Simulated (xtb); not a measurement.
**Geometry relaxation, with input and output: C$_{5}$H$_{17}$N$_{3}$Sn (part 1 of 3)**

C$_{5}$H$_{17}$N$_{3}$Sn (SnEt(NHMe)3), computed with GFN2-xTB, ALPB solvent methanol (xtb 6.7.1 later snapshot).

The geometry was optimised with GFN2-xTB.

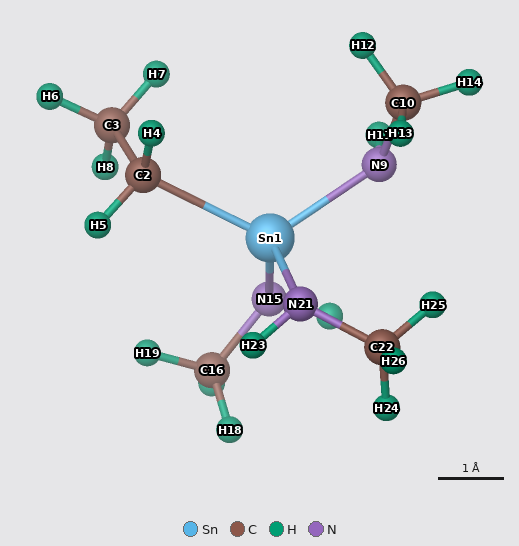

Figure 1. The input geometry (ball-and-stick view, seen at a tilt; atoms are numbered from 1 in the order of the input). Sticks mark near contacts.

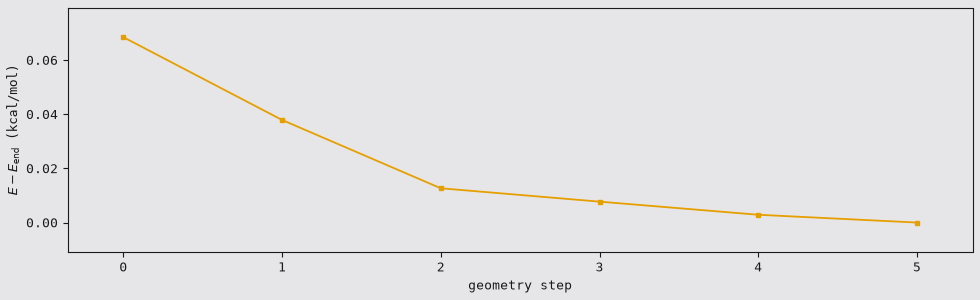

Figure 2. Progress of the relaxation, step by step (steps are counted from 0).

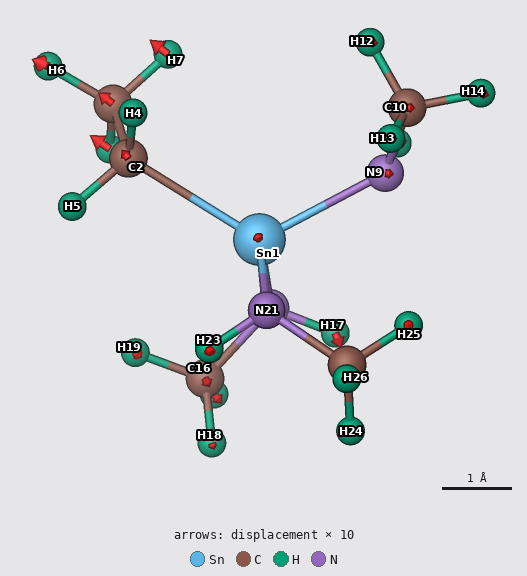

Figure 3. The starting structure with the displacements as red arrows, magnified 10 times (ball-and-stick view, seen at a tilt). The two geometries are laid on each other by the best rigid fit. The atom that moves furthest after the best rigid fit is H8 (0.036 Å). Largest moves by element: H 0.036 Å, C 0.028 Å, N 0.018 Å, Sn 0.013 Å. Distances before and after: Sn1–N9 2.064 → 2.075 Å, Sn1–N15 2.091 → 2.100 Å, Sn1–C2 2.238 → 2.243 Å. The energy falls by 0.07 kcal/mol in 5 geometry steps. (Atoms are counted from 1 in the order of the input.)

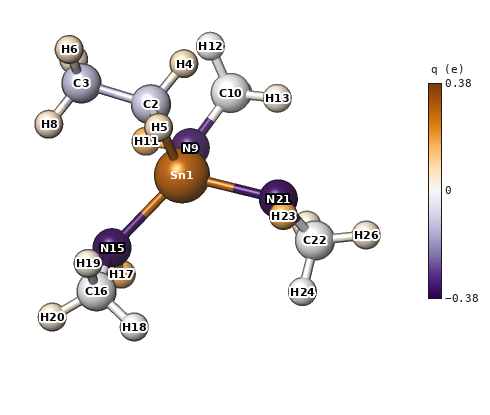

Figure 4. Mulliken charges, as the colour of each atom (ball-and-stick view, seen at a tilt; atoms are numbered from 1 in the order of the input). By element: Sn +0.29, C −0.11 to −0.02, H 0.00 to +0.17 and N −0.36 to −0.35 e.

The input that produced these results follows, with the program's output.

## The input (input.xyz)
```
26
SnEt(NHMe)3
Sn    -0.039049    -0.032425    -0.011290
C     -0.024412    -0.062560     2.226352
C      0.524094     1.216287     2.818904
H      0.577347    -0.920859     2.519597
H     -1.045401    -0.235297     2.557864
H      0.500920     1.159821     3.907383
H      1.553559     1.381821     2.510412
H     -0.063529     2.075355     2.507507
N      1.735096    -0.028097    -1.065222
C      2.717533    -1.070919    -0.833107
H      2.191435     0.875601    -0.994968
H      3.247066    -0.980076     0.120254
H      2.219511    -2.036237    -0.858049
H      3.455202    -1.041612    -1.637336
N     -0.813704     1.790777    -0.680878
C     -2.185735     2.163969    -0.407540
H     -0.636819     1.896683    -1.674568
H     -2.928754     1.593834    -0.976017
H     -2.391394     2.027843     0.652371
H     -2.316086     3.221944    -0.644849
N     -0.849282    -1.858499    -0.620472
C     -0.914514    -2.199938    -2.027647
H     -1.759240    -2.022501    -0.201768
H     -1.709505    -1.681525    -2.574548
H      0.037503    -1.957771    -2.492988
H     -1.081851    -3.275616    -2.119405
```

## File .CHRG
```
0
```

## File .UHF
```
0
```

## File xtb.inp
```
$gbsa
   gbsagrid=extreme
$end
```

Launch command:
```bash
xtb input.xyz --alpb methanol --opt --input xtb.inp > run.log 2> xtb.err
```

## What the program printed
```
* xtb version 6.7.1
   ID    Z sym.   atoms
    1   50 Sn     1
    2    6 C      2, 3, 10, 16, 22
    3    1 H      4-8, 11-14, 17-20, 23-26
    4    7 N      9, 15, 21

           -------------------------------------------------
          |                Calculation Setup                |
           -------------------------------------------------

          program call               : xtb input.xyz --alpb methanol --opt --input xtb.inp
          coordinate file            : input.xyz
          omp threads                :                     1

           -------------------------------------------------
          |                 G F N 2 - x T B                 |
           -------------------------------------------------

      * Hamiltonian:
        H0-scaling (s, p, d)           1.850000    2.230000    2.230000
        zeta-weighting                 0.500000
      * Dispersion:
        s8                             2.700000
        a1                             0.520000
        a2                             5.000000
        s9                             5.000000
      * Repulsion:
        kExp                           1.500000    1.000000
        rExp                           1.000000
      * Coulomb:
        alpha                          2.000000
        third order                    shell-resolved
        anisotropic                    true
        a3                             3.000000
        a5                             4.000000
        cn-shift                       1.200000
        cn-exp                         4.000000
        max-rad                        5.000000

      * Solvation model:               ALPB
        Solvent                        methanol
        Parameter file                 internal GFN2-xTB/ALPB
        Dielectric constant                3.2700E+01
        Reference state                gsolv [1 M gas/solution]
        Free energy shift                  3.9449E-03 Eh       2.4755E+00 kcal/mol
        Temperature                        2.9815E+02 K
        Density                            7.9200E-01 kg/L
        Solvent mass                       3.2040E+01 g/mol
        Interaction kernel             P16
        Born radius scaling (c1)           1.6600E+00
        Born radii integrator          GBOBC
        Born offset                        0.0000E+00 a0       0.0000E+00 AA
        H-bond correction              true
        Ion screening                  false
        Surface tension                    1.0000E-05 Eh       1.5569E+01 dyn/cm
        Grid points                              5810 per atom

          ...................................................
          :                      SETUP                      :
          :.................................................:
          :  # basis functions                  59          :
          :  # atomic orbitals                  58          :
          :  # shells                           36          :
          :  # electrons                        56          :
          :  max. iterations                   250          :
          :  Hamiltonian                  GFN2-xTB          :
          :  restarted?                      false          :
          :  GBSA solvation                   true          :
          :  PC potential                    false          :
          :  electronic temp.          300.0000000     K    :
          :  accuracy                    1.0000000          :
          :  -> integral cutoff          0.2500000E+02      :
          :  -> integral neglect         0.1000000E-07      :
          :  -> SCF convergence          0.1000000E-05 Eh   :
          :  -> wf. convergence          0.1000000E-03 e    :
          :  Broyden damping             0.4000000          :
          :  net charge                          0          :
          :  unpaired electrons                  0          :
          ...................................................

 iter      E             dE          RMSdq      gap      omega  full diag
   1    -27.4858581 -0.274859E+02  0.791E+00    2.84       0.0  T
   2    -25.0273739  0.245848E+01  0.128E+01    8.62       1.0  T
   3    -29.9249302 -0.489756E+01  0.557E+00    3.41       1.0  T
   4    -30.4210426 -0.496112E+00  0.300E+00    2.81       1.0  T
   5    -30.5127612 -0.917186E-01  0.161E+00    2.85       1.0  T
   6    -30.4170078  0.957534E-01  0.198E+00    2.59       1.0  T
   7    -30.5212472 -0.104239E+00  0.332E-01    2.72       1.0  T
   8    -30.5225982 -0.135101E-02  0.262E-01    2.71       1.0  T
   9    -30.5226274 -0.291870E-04  0.128E-01    2.69       1.0  T
  10    -30.5227818 -0.154418E-03  0.375E-02    2.68       1.0  T
  11    -30.5227845 -0.273345E-05  0.273E-02    2.68       1.0  T
  12    -30.5227489  0.356120E-04  0.441E-02    2.68       1.0  T
  13    -30.5227859 -0.369731E-04  0.151E-02    2.68       1.3  T
  14    -30.5227916 -0.569152E-05  0.268E-03    2.68       7.3  T
  15    -30.5227917 -0.901156E-07  0.727E-04    2.68      27.0  T
  16    -30.5227917  0.340373E-08  0.443E-04    2.68      44.3  T

   *** convergence criteria satisfied after 16 iterations ***

         #    Occupation            Energy/Eh            Energy/eV
      -------------------------------------------------------------
         1        2.0000           -0.8071179             -21.9628
       ...           ...                  ...                  ...
        22        2.0000           -0.4426978             -12.0464
        23        2.0000           -0.4312536             -11.7350
        24        2.0000           -0.4221604             -11.4876
        25        2.0000           -0.4042548             -11.0003
        26        2.0000           -0.3793569             -10.3228
        27        2.0000           -0.3609005              -9.8206
        28        2.0000           -0.3535089              -9.6195 (HOMO)
        29                         -0.2550572              -6.9405 (LUMO)
        30                         -0.1091965              -2.9714
        31                         -0.0725419              -1.9740
        32                         -0.0690058              -1.8777
        33                         -0.0355638              -0.9677
       ...                                ...                  ...
        58                          0.7662268              20.8501
      -------------------------------------------------------------
                  HL-Gap            0.0984517 Eh            2.6790 eV
             Fermi-level           -0.3042831 Eh           -8.2800 eV

 SCC (total)                   0 d,  0 h,  0 min,  0.019 sec
 SCC setup                      ...        0 min,  0.005 sec ( 23.270%)
 Dispersion                     ...        0 min,  0.000 sec (  0.624%)
 classical contributions        ...        0 min,  0.000 sec (  0.111%)
 integral evaluation            ...        0 min,  0.002 sec (  8.089%)
 iterations                     ...        0 min,  0.009 sec ( 46.689%)
 molecular gradient             ...        0 min,  0.004 sec ( 20.788%)
 printout                       ...        0 min,  0.000 sec (  0.369%)

         :::::::::::::::::::::::::::::::::::::::::::::::::::::
         ::                     SUMMARY                     ::
         :::::::::::::::::::::::::::::::::::::::::::::::::::::
         :: total energy             -30.174035897998 Eh    ::
         :: w/o Gsasa/hb/shift       -30.160772348442 Eh    ::
         :: gradient norm              0.004956131050 Eh/a0 ::
         :: HOMO-LUMO gap              2.679006682408 eV    ::
         ::.................................................::
         :: SCC energy               -30.522540744681 Eh    ::
         :: -> isotropic ES            0.046122200894 Eh    ::
         :: -> anisotropic ES          0.007476809927 Eh    ::
         :: -> anisotropic XC          0.024679919903 Eh    ::
         :: -> dispersion             -0.018710363964 Eh    ::
         :: -> Gsolv                  -0.017911242703 Eh    ::
         ::    -> Gelec               -0.004647693147 Eh    ::
         ::    -> Gsasa               -0.014794756663 Eh    ::
         ::    -> Ghb                 -0.002413712710 Eh    ::
         ::    -> Gshift               0.003944919816 Eh    ::
         :: repulsion energy           0.348504846684 Eh    ::
         :: add. restraining           0.000000000000 Eh    ::
         :: total charge              -0.000000000000 e     ::
         :::::::::::::::::::::::::::::::::::::::::::::::::::::

      -----------------------------------------------------------
     |                   =====================                   |
     |                        A N C O P T                        |
     |                   =====================                   |
     |               Approximate Normal Coordinate               |
     |                Rational Function Optimizer                |
      -----------------------------------------------------------

          ...................................................
          :                      SETUP                      :
          :.................................................:
          :   optimization level            normal          :
          :   max. optcycles                   200          :
          :   ANC micro-cycles                  20          :
          :   degrees of freedom                72          :
          :.................................................:
          :   RF solver                   davidson          :
          :   write xtbopt.log                true          :
          :   linear?                        false          :
          :   energy convergence         0.5000000E-05 Eh   :
          :   grad. convergence          0.1000000E-02 Eh/α :
          :   maximum RF displ.          1.0000000          :
          :   Hlow (freq-cutoff)         0.1000000E-01      :
          :   Hmax (freq-cutoff)         5.0000000          :
          :   S6 in model hess.         20.0000000          :
          ...................................................

generating ANC from exact Hessian ...
Using Lindh-Hessian (1995)
 Shifting diagonal of input Hessian by    9.7897516840260799E-003
 Lowest  eigenvalues of input Hessian
    0.000000    0.000000    0.000000    0.000000    0.000000    0.000000
    0.010000    0.010105    0.010165    0.010504    0.010608    0.010767
    0.010968    0.011049    0.011139    0.011586    0.012996    0.013448
 Highest eigenvalues
    1.181311    1.182827    1.231360    1.365047    1.366650    1.374156

........................................................................
.............................. CYCLE    1 ..............................
........................................................................

 iter      E             dE          RMSdq      gap      omega  full diag
   1    -30.5227917 -0.305228E+02  0.222E-04    2.68       0.0  T
   2    -30.5227917  0.165991E-08  0.301E-04    2.68      65.1  T
   3    -30.5227917 -0.275093E-08  0.885E-05    2.68     221.5  T
     SCC iter.                  ...        0 min,  0.002 sec
     gradient                   ...        0 min,  0.004 sec
 * total energy  :   -30.1740359 Eh     change       -0.4213732E-08 Eh
   gradient norm :     0.0049577 Eh/α   predicted     0.0000000E+00 (-100.00%)
   displ. norm   :     0.0654659 α      lambda       -0.1706759E-03
   maximum displ.:     0.0236401 α      in ANC's #29, #10, #15, ...

........................................................................
.............................. CYCLE    2 ..............................
........................................................................
```

Run time: the xtb run behind this (26 atoms in its input) took 0.14 s of wall time on one thread of Arm Neoverse V2. The host was shared with other jobs, which can slow a run.
